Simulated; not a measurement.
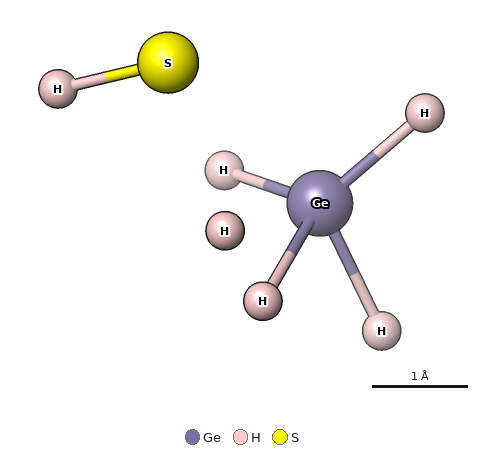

Figure 1. The structure as given in the input (ball-and-stick view, seen at a tilt). Sticks mark near contacts. Bond lengths as drawn: Ge–H 1.52 to 1.84 Å and H–S 1.34 Å.

GeH6S: molecular dynamics (part 1 of 4)

The run: molecular dynamics of GeH6S. Method and program: RHF/def2-SVP.

It belongs to a series of runs on one base structure; here: dynamics from the highest image of the converged band.

**The input**
```yaml
crystal:
  periodic: [false, false, false]
  atoms:
    - { symbol: Ge, position_ang: [-0.139837, 0.050262, -0.172753] }
    - { symbol: H, position_ang: [-0.140028, -0.103564, 1.656929] }
    - { symbol: H, position_ang: [1.381239, -0.116326, 0.049649] }
    - { symbol: H, position_ang: [-0.391239, 1.471112, -0.636541] }
    - { symbol: H, position_ang: [-0.605564, -1.156538, -0.965513] }
    - { symbol: S, position_ang: [-2.716336, 0.161102, 0.825988] }
    - { symbol: H, position_ang: [-2.944589, -1.157041, 0.78415] }
    - { symbol: H, position_ang: [-1.014145, -0.021808, 1.576989] }
basis:
  gaussian: { orbitals: def2-SVP }
hamiltonian:
  xc: hf
md:
  timestep: 0.5
  n_steps: 200
  ensemble: nve
  temperature: 100.0
  initial_velocities: maxwell_boltzmann
  seed: 7572
```

Machine: 1 thread of Arm Neoverse V2, 24 GiB of memory available, shared host.

Command:
```bash
dft run input.yaml --threads 1 --pin off --max-ram 2048MiB --backend cpu --events-out ev --progress --plain --runs-dir out
```

**Output**
```
Engine: dft, aarch64-unknown-linux-gnu
Functional definition: HF
  exchange = exact_x
  correlation = 0
845 factors; integrals over basis functions are off by at most 5.6e-4 eV
mean field evaluation 1: about -67370.2254 eV, gradient 1.9e1 eV
mean field evaluation 2: about -67370.2266 eV, gradient 1.9e1 eV
mean field evaluation 4: about -67371.7154 eV, gradient 2.2e0 eV
mean field evaluation 8: about -67371.7333 eV, gradient 3.4e-4 eV
mean field -67371.73328263 eV, -2475.8655319358 hartree, gradient 8.5e-6 eV, S^2 0.000000; 0 other end points of the search recorded, 0 dependent functions left out
the calculation of the forces begins
reference -67371.73328263 eV, -2475.8655319358 hartree; 27, 27 occupied and 53, 53 virtual orbitals, 845 factors
md step     0: t =     0.00 fs  T =   100.0 K  F+E_penalty+E_count = -67371.73328263 eV  E_kin = 0.077556 eV  conserved = -67371.65572663 eV  (30 SCF iters)
these checks for a lower state are left out or cut short: starts, cluster_reference, orbital_swaps, neighbouring_geometries, increment
845 factors; integrals over basis functions are off by at most 5.6e-4 eV
mean field evaluation 16: about -67371.7310 eV, gradient 5.1e-5 eV
mean field -67371.73100933 eV, -2475.8654483935 hartree, gradient 5.1e-5 eV, S^2 0.000000; 0 other end points of the search recorded, 0 dependent functions left out
the calculation of the forces begins
reference -67371.73100933 eV, -2475.8654483935 hartree; 27, 27 occupied and 53, 53 virtual orbitals, 845 factors
md step     1: t =     0.50 fs  T =    97.1 K  F+E_penalty+E_count = -67371.73100933 eV  E_kin = 0.075326 eV  conserved = -67371.65568290 eV  (24 SCF iters)
[... from here on the SCF iterations and repeated set-up lines of each step are left out, up to the last step ...]
md step     2: t =     1.00 fs  T =    88.3 K  F+E_penalty+E_count = -67371.72405426 eV  E_kin = 0.068462 eV  conserved = -67371.65559189 eV  (24 SCF iters)
md step     3: t =     1.50 fs  T =    75.2 K  F+E_penalty+E_count = -67371.71378632 eV  E_kin = 0.058313 eV  conserved = -67371.65547361 eV  (24 SCF iters)
md step     4: t =     2.00 fs  T =    60.2 K  F+E_penalty+E_count = -67371.70202934 eV  E_kin = 0.046681 eV  conserved = -67371.65534867 eV  (25 SCF iters)
md step     5: t =     2.50 fs  T =    45.8 K  F+E_penalty+E_count = -67371.69073372 eV  E_kin = 0.035497 eV  conserved = -67371.65523623 eV  (25 SCF iters)
md step     6: t =     3.00 fs  T =    34.2 K  F+E_penalty+E_count = -67371.68166230 eV  E_kin = 0.026509 eV  conserved = -67371.65515325 eV  (25 SCF iters)
md step     7: t =     3.50 fs  T =    27.1 K  F+E_penalty+E_count = -67371.67612068 eV  E_kin = 0.021009 eV  conserved = -67371.65511123 eV  (25 SCF iters)
md step     8: t =     4.00 fs  T =    25.3 K  F+E_penalty+E_count = -67371.67477304 eV  E_kin = 0.019659 eV  conserved = -67371.65511419 eV  (26 SCF iters)
md step     9: t =     4.50 fs  T =    28.9 K  F+E_penalty+E_count = -67371.67757482 eV  E_kin = 0.022417 eV  conserved = -67371.65515806 eV  (26 SCF iters)
md step    10: t =     5.00 fs  T =    36.9 K  F+E_penalty+E_count = -67371.68383378 eV  E_kin = 0.028602 eV  conserved = -67371.65523179 eV  (25 SCF iters)
md step    11: t =     5.50 fs  T =    47.8 K  F+E_penalty+E_count = -67371.69238236 eV  E_kin = 0.037063 eV  conserved = -67371.65531979 eV  (25 SCF iters)
md step    12: t =     6.00 fs  T =    59.8 K  F+E_penalty+E_count = -67371.70182064 eV  E_kin = 0.046415 eV  conserved = -67371.65540566 eV  (26 SCF iters)
md step    13: t =     6.50 fs  T =    71.3 K  F+E_penalty+E_count = -67371.71077684 eV  E_kin = 0.055302 eV  conserved = -67371.65547480 eV  (25 SCF iters)
md step    14: t =     7.00 fs  T =    80.7 K  F+E_penalty+E_count = -67371.71814097 eV  E_kin = 0.062625 eV  conserved = -67371.65551620 eV  (25 SCF iters)
md step    15: t =     7.50 fs  T =    87.3 K  F+E_penalty+E_count = -67371.72324238 eV  E_kin = 0.067719 eV  conserved = -67371.65552304 eV  (25 SCF iters)
md step    16: t =     8.00 fs  T =    90.9 K  F+E_penalty+E_count = -67371.72596114 eV  E_kin = 0.070468 eV  conserved = -67371.65549286 eV  (25 SCF iters)
md step    17: t =     8.50 fs  T =    92.0 K  F+E_penalty+E_count = -67371.72677267 eV  E_kin = 0.071347 eV  conserved = -67371.65542615 eV  (25 SCF iters)
md step    18: t =     9.00 fs  T =    92.1 K  F+E_penalty+E_count = -67371.72673446 eV  E_kin = 0.071407 eV  conserved = -67371.65532746 eV  (26 SCF iters)
md step    19: t =     9.50 fs  T =    93.1 K  F+E_penalty+E_count = -67371.72741603 eV  E_kin = 0.072212 eV  conserved = -67371.65520397 eV  (24 SCF iters)
md step    20: t =    10.00 fs  T =    97.6 K  F+E_penalty+E_count = -67371.73078645 eV  E_kin = 0.075723 eV  conserved = -67371.65506394 eV  (24 SCF iters)
md step    21: t =    10.50 fs  T =   108.5 K  F+E_penalty+E_count = -67371.73908685 eV  E_kin = 0.084173 eV  conserved = -67371.65491363 eV  (24 SCF iters)
md step    22: t =    11.00 fs  T =   128.9 K  F+E_penalty+E_count = -67371.75473763 eV  E_kin = 0.099985 eV  conserved = -67371.65475249 eV  (24 SCF iters)
md step    23: t =    11.50 fs  T =   162.2 K  F+E_penalty+E_count = -67371.78034720 eV  E_kin = 0.125777 eV  conserved = -67371.65457052 eV  (29 SCF iters)
md step    24: t =    12.00 fs  T =   212.1 K  F+E_penalty+E_count = -67371.81886806 eV  E_kin = 0.164519 eV  conserved = -67371.65434926 eV  (24 SCF iters)
md step    25: t =    12.50 fs  T =   283.4 K  F+E_penalty+E_count = -67371.87388808 eV  E_kin = 0.219817 eV  conserved = -67371.65407102 eV  (23 SCF iters)
md step    26: t =    13.00 fs  T =   381.9 K  F+E_penalty+E_count = -67371.94992873 eV  E_kin = 0.296188 eV  conserved = -67371.65374093 eV  (23 SCF iters)
md step    27: t =    13.50 fs  T =   514.5 K  F+E_penalty+E_count = -67372.05243740 eV  E_kin = 0.399008 eV  conserved = -67371.65342954 eV  (23 SCF iters)
md step    28: t =    14.00 fs  T =   687.9 K  F+E_penalty+E_count = -67372.18687216 eV  E_kin = 0.533533 eV  conserved = -67371.65333869 eV  (23 SCF iters)
md step    29: t =    14.50 fs  T =   905.2 K  F+E_penalty+E_count = -67372.35593512 eV  E_kin = 0.702057 eV  conserved = -67371.65387847 eV  (23 SCF iters)
md step    30: t =    15.00 fs  T =  1158.2 K  F+E_penalty+E_count = -67372.55391368 eV  E_kin = 0.898236 eV  conserved = -67371.65567768 eV  (22 SCF iters)
md step    31: t =    15.50 fs  T =  1416.8 K  F+E_penalty+E_count = -67372.75814324 eV  E_kin = 1.098778 eV  conserved = -67371.65936566 eV  (22 SCF iters)
md step    32: t =    16.00 fs  T =  1619.8 K  F+E_penalty+E_count = -67372.92114156 eV  E_kin = 1.256242 eV  conserved = -67371.66489978 eV  (21 SCF iters)
md step    33: t =    16.50 fs  T =  1680.6 K  F+E_penalty+E_count = -67372.97375662 eV  E_kin = 1.303406 eV  conserved = -67371.67035097 eV  (21 SCF iters)
md step    34: t =    17.00 fs  T =  1528.8 K  F+E_penalty+E_count = -67372.85669079 eV  E_kin = 1.185694 eV  conserved = -67371.67099729 eV  (21 SCF iters)
md step    35: t =    17.50 fs  T =  1195.3 K  F+E_penalty+E_count = -67372.58905884 eV  E_kin = 0.927006 eV  conserved = -67371.66205299 eV  (21 SCF iters)
md step    36: t =    18.00 fs  T =   874.4 K  F+E_penalty+E_count = -67372.32587075 eV  E_kin = 0.678181 eV  conserved = -67371.64768947 eV  (22 SCF iters)
md step    37: t =    18.50 fs  T =   825.3 K  F+E_penalty+E_count = -67372.28315199 eV  E_kin = 0.640093 eV  conserved = -67371.64305929 eV  (23 SCF iters)
md step    38: t =    19.00 fs  T =  1127.7 K  F+E_penalty+E_count = -67372.52837578 eV  E_kin = 0.874623 eV  conserved = -67371.65375311 eV  (23 SCF iters)
md step    39: t =    19.50 fs  T =  1599.4 K  F+E_penalty+E_count = -67372.90703252 eV  E_kin = 1.240457 eV  conserved = -67371.66657598 eV  (22 SCF iters)
md step    40: t =    20.00 fs  T =  1994.9 K  F+E_penalty+E_count = -67373.21805247 eV  E_kin = 1.547165 eV  conserved = -67371.67088717 eV  (23 SCF iters)
md step    41: t =    20.50 fs  T =  2196.9 K  F+E_penalty+E_count = -67373.37199523 eV  E_kin = 1.703805 eV  conserved = -67371.66819040 eV  (23 SCF iters)
md step    42: t =    21.00 fs  T =  2221.2 K  F+E_penalty+E_count = -67373.38628162 eV  E_kin = 1.722688 eV  conserved = -67371.66359384 eV  (23 SCF iters)
md step    43: t =    21.50 fs  T =  2135.7 K  F+E_penalty+E_count = -67373.31631298 eV  E_kin = 1.656374 eV  conserved = -67371.65993880 eV  (23 SCF iters)
md step    44: t =    22.00 fs  T =  2002.5 K  F+E_penalty+E_count = -67373.21079755 eV  E_kin = 1.553040 eV  conserved = -67371.65775747 eV  (22 SCF iters)
md step    45: t =    22.50 fs  T =  1861.2 K  F+E_penalty+E_count = -67373.10008344 eV  E_kin = 1.443455 eV  conserved = -67371.65662820 eV  (23 SCF iters)
md step    46: t =    23.00 fs  T =  1733.1 K  F+E_penalty+E_count = -67373.00017567 eV  E_kin = 1.344156 eV  conserved = -67371.65602011 eV  (24 SCF iters)
md step    47: t =    23.50 fs  T =  1629.9 K  F+E_penalty+E_count = -67372.91970335 eV  E_kin = 1.264119 eV  conserved = -67371.65558425 eV  (24 SCF iters)
md step    48: t =    24.00 fs  T =  1559.8 K  F+E_penalty+E_count = -67372.86485810 eV  E_kin = 1.209689 eV  conserved = -67371.65516860 eV  (24 SCF iters)
md step    49: t =    24.50 fs  T =  1530.3 K  F+E_penalty+E_count = -67372.84160519 eV  E_kin = 1.186848 eV  conserved = -67371.65475717 eV  (28 SCF iters)
md step    50: t =    25.00 fs  T =  1549.2 K  F+E_penalty+E_count = -67372.85592097 eV  E_kin = 1.201517 eV  conserved = -67371.65440400 eV  (23 SCF iters)
md step    51: t =    25.50 fs  T =  1623.0 K  F+E_penalty+E_count = -67372.91294424 eV  E_kin = 1.258743 eV  conserved = -67371.65420159 eV  (24 SCF iters)
md step    52: t =    26.00 fs  T =  1755.2 K  F+E_penalty+E_count = -67373.01555327 eV  E_kin = 1.361288 eV  conserved = -67371.65426551 eV  (24 SCF iters)
md step    53: t =    26.50 fs  T =  1944.2 K  F+E_penalty+E_count = -67373.16256361 eV  E_kin = 1.507817 eV  conserved = -67371.65474614 eV  (24 SCF iters)
md step    54: t =    27.00 fs  T =  2179.9 K  F+E_penalty+E_count = -67373.34649507 eV  E_kin = 1.690665 eV  conserved = -67371.65582994 eV  (24 SCF iters)
md step    55: t =    27.50 fs  T =  2441.1 K  F+E_penalty+E_count = -67373.55093193 eV  E_kin = 1.893215 eV  conserved = -67371.65771700 eV  (23 SCF iters)
md step    56: t =    28.00 fs  T =  2691.6 K  F+E_penalty+E_count = -67373.74796781 eV  E_kin = 2.087463 eV  conserved = -67371.66050495 eV  (22 SCF iters)
md step    57: t =    28.50 fs  T =  2880.3 K  F+E_penalty+E_count = -67373.89768122 eV  E_kin = 2.233807 eV  conserved = -67371.66387376 eV  (22 SCF iters)
md step    58: t =    29.00 fs  T =  2950.1 K  F+E_penalty+E_count = -67373.95446628 eV  E_kin = 2.287958 eV  conserved = -67371.66650823 eV  (22 SCF iters)
md step    59: t =    29.50 fs  T =  2865.2 K  F+E_penalty+E_count = -67373.88793271 eV  E_kin = 2.222145 eV  conserved = -67371.66578739 eV  (22 SCF iters)
md step    60: t =    30.00 fs  T =  2657.0 K  F+E_penalty+E_count = -67373.72014805 eV  E_kin = 2.060694 eV  conserved = -67371.65945424 eV  (22 SCF iters)
md step    61: t =    30.50 fs  T =  2452.1 K  F+E_penalty+E_count = -67373.55190546 eV  E_kin = 1.901783 eV  conserved = -67371.65012203 eV  (22 SCF iters)
md step    62: t =    31.00 fs  T =  2414.3 K  F+E_penalty+E_count = -67373.51871746 eV  E_kin = 1.872457 eV  conserved = -67371.64626066 eV  (22 SCF iters)
md step    63: t =    31.50 fs  T =  2607.2 K  F+E_penalty+E_count = -67373.67439047 eV  E_kin = 2.022007 eV  conserved = -67371.65238313 eV  (22 SCF iters)
md step    64: t =    32.00 fs  T =  2926.8 K  F+E_penalty+E_count = -67373.93215940 eV  E_kin = 2.269921 eV  conserved = -67371.66223803 eV  (23 SCF iters)
md step    65: t =    32.50 fs  T =  3196.5 K  F+E_penalty+E_count = -67374.14701154 eV  E_kin = 2.479113 eV  conserved = -67371.66789901 eV  (23 SCF iters)
md step    66: t =    33.00 fs  T =  3299.4 K  F+E_penalty+E_count = -67374.22673403 eV  E_kin = 2.558855 eV  conserved = -67371.66787914 eV  (23 SCF iters)
md step    67: t =    33.50 fs  T =  3218.3 K  F+E_penalty+E_count = -67374.16071948 eV  E_kin = 2.496013 eV  conserved = -67371.66470649 eV  (23 SCF iters)
md step    68: t =    34.00 fs  T =  3001.6 K  F+E_penalty+E_count = -67373.98869985 eV  E_kin = 2.327895 eV  conserved = -67371.66080475 eV  (23 SCF iters)
md step    69: t =    34.50 fs  T =  2718.1 K  F+E_penalty+E_count = -67373.76546028 eV  E_kin = 2.108067 eV  conserved = -67371.65739288 eV  (24 SCF iters)
md step    70: t =    35.00 fs  T =  2431.9 K  F+E_penalty+E_count = -67373.54103662 eV  E_kin = 1.886108 eV  conserved = -67371.65492839 eV  (25 SCF iters)
md step    71: t =    35.50 fs  T =  2190.5 K  F+E_penalty+E_count = -67373.35240442 eV  E_kin = 1.698870 eV  conserved = -67371.65353461 eV  (24 SCF iters)
md step    72: t =    36.00 fs  T =  2021.3 K  F+E_penalty+E_count = -67373.22079301 eV  E_kin = 1.567660 eV  conserved = -67371.65313333 eV  (25 SCF iters)
md step    73: t =    36.50 fs  T =  1932.8 K  F+E_penalty+E_count = -67373.15248221 eV  E_kin = 1.499028 eV  conserved = -67371.65345423 eV  (25 SCF iters)
md step    74: t =    37.00 fs  T =  1919.3 K  F+E_penalty+E_count = -67373.14261544 eV  E_kin = 1.488496 eV  conserved = -67371.65411950 eV  (29 SCF iters)
md step    75: t =    37.50 fs  T =  1967.6 K  F+E_penalty+E_count = -67373.18076613 eV  E_kin = 1.525984 eV  conserved = -67371.65478231 eV  (27 SCF iters)
md step    76: t =    38.00 fs  T =  2064.2 K  F+E_penalty+E_count = -67373.25615806 eV  E_kin = 1.600912 eV  conserved = -67371.65524641 eV  (27 SCF iters)
md step    77: t =    38.50 fs  T =  2198.8 K  F+E_penalty+E_count = -67373.36077332 eV  E_kin = 1.705282 eV  conserved = -67371.65549128 eV  (27 SCF iters)
md step    78: t =    39.00 fs  T =  2365.0 K  F+E_penalty+E_count = -67373.48984403 eV  E_kin = 1.834208 eV  conserved = -67371.65563629 eV  (26 SCF iters)
md step    79: t =    39.50 fs  T =  2558.6 K  F+E_penalty+E_count = -67373.64021273 eV  E_kin = 1.984327 eV  conserved = -67371.65588591 eV  (24 SCF iters)
md step    80: t =    40.00 fs  T =  2773.3 K  F+E_penalty+E_count = -67373.80736604 eV  E_kin = 2.150875 eV  conserved = -67371.65649070 eV  (23 SCF iters)
md step    81: t =    40.50 fs  T =  2996.7 K  F+E_penalty+E_count = -67373.98180055 eV  E_kin = 2.324086 eV  conserved = -67371.65771468 eV  (24 SCF iters)
md step    82: t =    41.00 fs  T =  3204.9 K  F+E_penalty+E_count = -67374.14535833 eV  E_kin = 2.485608 eV  conserved = -67371.65975057 eV  (22 SCF iters)
md step    83: t =    41.50 fs  T =  3360.7 K  F+E_penalty+E_count = -67374.26893525 eV  E_kin = 2.606432 eV  conserved = -67371.66250290 eV  (22 SCF iters)
md step    84: t =    42.00 fs  T =  3416.8 K  F+E_penalty+E_count = -67374.31502908 eV  E_kin = 2.649906 eV  conserved = -67371.66512335 eV  (22 SCF iters)
md step    85: t =    42.50 fs  T =  3334.5 K  F+E_penalty+E_count = -67374.25164542 eV  E_kin = 2.586110 eV  conserved = -67371.66553567 eV  (22 SCF iters)
md step    86: t =    43.00 fs  T =  3122.3 K  F+E_penalty+E_count = -67374.08269117 eV  E_kin = 2.421540 eV  conserved = -67371.66115119 eV  (22 SCF iters)
md step    87: t =    43.50 fs  T =  2873.9 K  F+E_penalty+E_count = -67373.88121449 eV  E_kin = 2.228849 eV  conserved = -67371.65236570 eV  (22 SCF iters)
md step    88: t =    44.00 fs  T =  2747.8 K  F+E_penalty+E_count = -67373.77676648 eV  E_kin = 2.131049 eV  conserved = -67371.64571795 eV  (22 SCF iters)
md step    89: t =    44.50 fs  T =  2855.4 K  F+E_penalty+E_count = -67373.86265158 eV  E_kin = 2.214500 eV  conserved = -67371.64815165 eV  (22 SCF iters)
md step    90: t =    45.00 fs  T =  3155.5 K  F+E_penalty+E_count = -67374.10452193 eV  E_kin = 2.447269 eV  conserved = -67371.65725277 eV  (22 SCF iters)
md step    91: t =    45.50 fs  T =  3490.3 K  F+E_penalty+E_count = -67374.37181401 eV  E_kin = 2.706968 eV  conserved = -67371.66484646 eV  (23 SCF iters)
md step    92: t =    46.00 fs  T =  3714.7 K  F+E_penalty+E_count = -67374.54805954 eV  E_kin = 2.880937 eV  conserved = -67371.66712270 eV  (23 SCF iters)
md step    93: t =    46.50 fs  T =  3770.2 K  F+E_penalty+E_count = -67374.58958534 eV  E_kin = 2.924008 eV  conserved = -67371.66557756 eV  (23 SCF iters)
md step    94: t =    47.00 fs  T =  3671.9 K  F+E_penalty+E_count = -67374.51057892 eV  E_kin = 2.847812 eV  conserved = -67371.66276648 eV  (24 SCF iters)
md step    95: t =    47.50 fs  T =  3465.7 K  F+E_penalty+E_count = -67374.34798903 eV  E_kin = 2.687864 eV  conserved = -67371.66012533 eV  (24 SCF iters)
md step    96: t =    48.00 fs  T =  3199.5 K  F+E_penalty+E_count = -67374.13947734 eV  E_kin = 2.481442 eV  conserved = -67371.65803554 eV  (25 SCF iters)
md step    97: t =    48.50 fs  T =  2913.9 K  F+E_penalty+E_count = -67373.91633195 eV  E_kin = 2.259927 eV  conserved = -67371.65640457 eV  (25 SCF iters)
md step    98: t =    49.00 fs  T =  2641.6 K  F+E_penalty+E_count = -67373.70381672 eV  E_kin = 2.048755 eV  conserved = -67371.65506154 eV  (24 SCF iters)
md step    99: t =    49.50 fs  T =  2410.1 K  F+E_penalty+E_count = -67373.52310292 eV  E_kin = 1.869169 eV  conserved = -67371.65393380 eV  (28 SCF iters)
md step   100: t =    50.00 fs  T =  2242.1 K  F+E_penalty+E_count = -67373.39199513 eV  E_kin = 1.738913 eV  conserved = -67371.65308250 eV  (25 SCF iters)
md step   101: t =    50.50 fs  T =  2154.9 K  F+E_penalty+E_count = -67373.32385596 eV  E_kin = 1.671217 eV  conserved = -67371.65263890 eV  (27 SCF iters)
md step   102: t =    51.00 fs  T =  2157.0 K  F+E_penalty+E_count = -67373.32561114 eV  E_kin = 1.672915 eV  conserved = -67371.65269583 eV  (24 SCF iters)
md step   103: t =    51.50 fs  T =  2247.6 K  F+E_penalty+E_count = -67373.39637666 eV  E_kin = 1.743147 eV  conserved = -67371.65322948 eV  (26 SCF iters)
md step   104: t =    52.00 fs  T =  2415.9 K  F+E_penalty+E_count = -67373.52781472 eV  E_kin = 1.873704 eV  conserved = -67371.65411097 eV  (26 SCF iters)
md step   105: t =    52.50 fs  T =  2644.3 K  F+E_penalty+E_count = -67373.70604756 eV  E_kin = 2.050846 eV  conserved = -67371.65520200 eV  (26 SCF iters)
md step   106: t =    53.00 fs  T =  2910.6 K  F+E_penalty+E_count = -67373.91377923 eV  E_kin = 2.257317 eV  conserved = -67371.65646213 eV  (24 SCF iters)
```

Cost: the run behind this (8 atoms in its input) took 3.6 min of wall time on one thread of Arm Neoverse V2. The machine was shared with other jobs. The program was a development build.
